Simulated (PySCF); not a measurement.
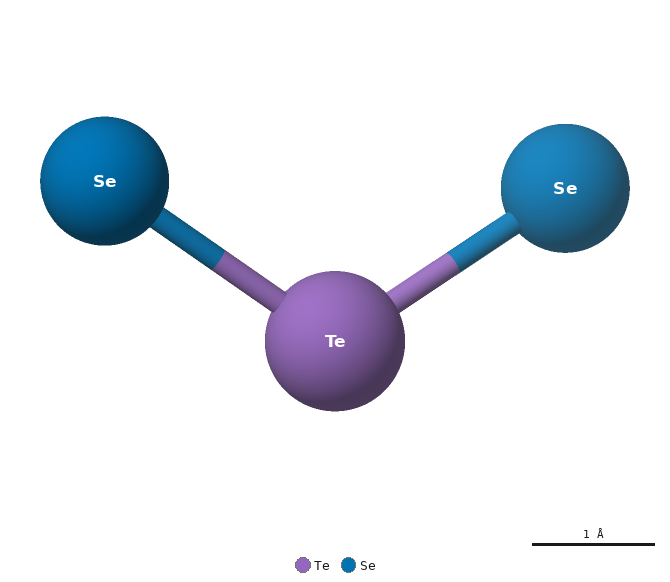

The picture shows a molecular structure as a ball-and-stick model.

Count the atoms of each element.

TeSe₂, 3 atoms: 1 tellurium and 2 selenium.

How many bonds of each kind are drawn?

2 Se–Te. Sticks follow a distance rule.

Give the symmetry (Schoenflies symbol).

C2v.

The parts below concern this one geometry. Atoms keep their numbers from picture to picture. The geometry was computed by an optimisation with PBE0/def2-TZVP with core potentials.

### Vibrations

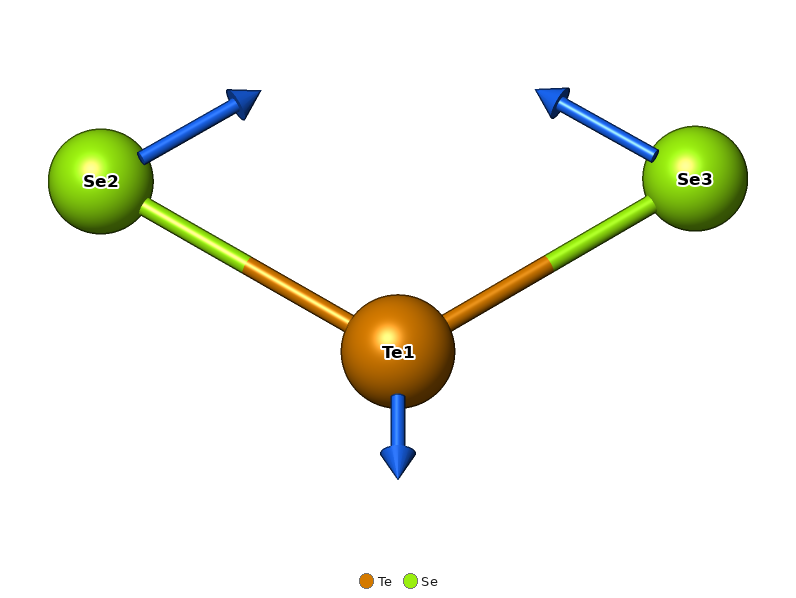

The arrows show one normal mode. Harmonic vibrations computed with RKS-based PBE0, Te def2-TZVP with ECP28, Se def2-TZVP; scalar-relativistic core potentials; density fitting (PySCF 2.14.0) at a stationary point of the same level.

Describe the motion.

Mostly Se–Te–Se bending.

Estimate its harmonic wavenumber.

101 cm⁻¹, symmetry a1 in C2v, infrared intensity 0.7 km/mol; it is mode 1 of 3 counted from the lowest.

### Dipole moment

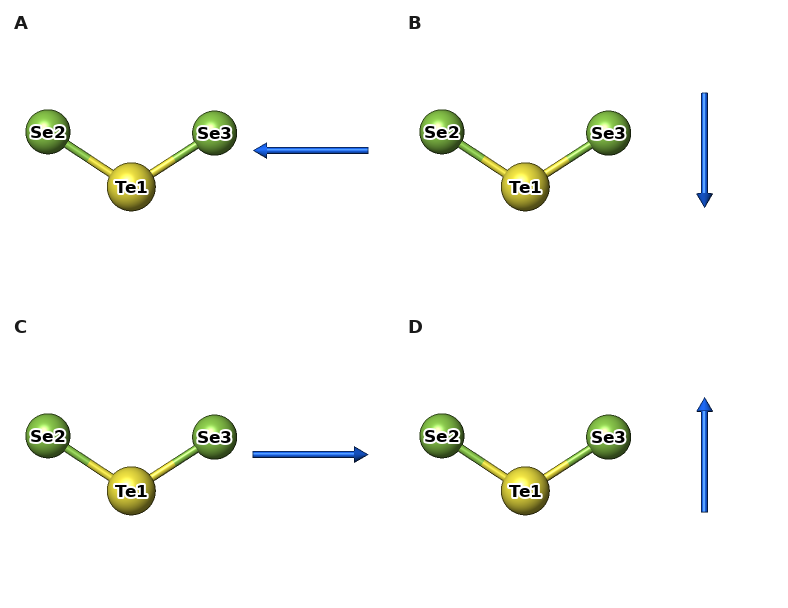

The same molecule four times, each with an arrow. Properties computed with RKS-based PBE0, Te def2-TZVP with ECP28, Se def2-TZVP; scalar-relativistic core potentials; density fitting (PySCF 2.14.0).

Which arrow points along the dipole moment, from the negative to the positive end?

B. The dipole moment is 1.77 D; it points from the side of Se2, Se3 to the side of Te1 (the outermost atoms at the two ends).

### Charges

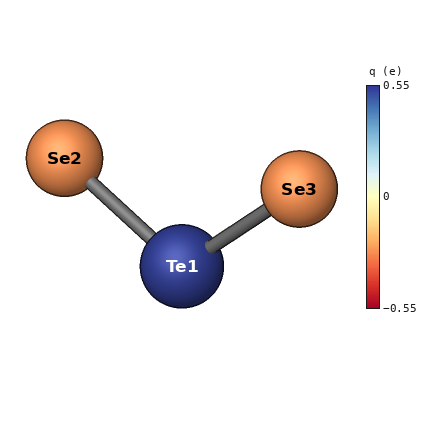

Atoms are coloured by their Mulliken charges. Properties computed with RKS-based PBE0, Te def2-TZVP with ECP28, Se def2-TZVP; scalar-relativistic core potentials; density fitting (PySCF 2.14.0).

Give the Mulliken charges atom by atom.

```csv
atom,value (e)
Te1,0.53
Se2,−0.26
Se3,−0.26
```

Mulliken values depend strongly on the basis set and can even reverse the polarity of a bond.

Cost: the PySCF run behind this (3 atoms in its input) took 3 min (wall time) on 2 threads (processor not recorded).
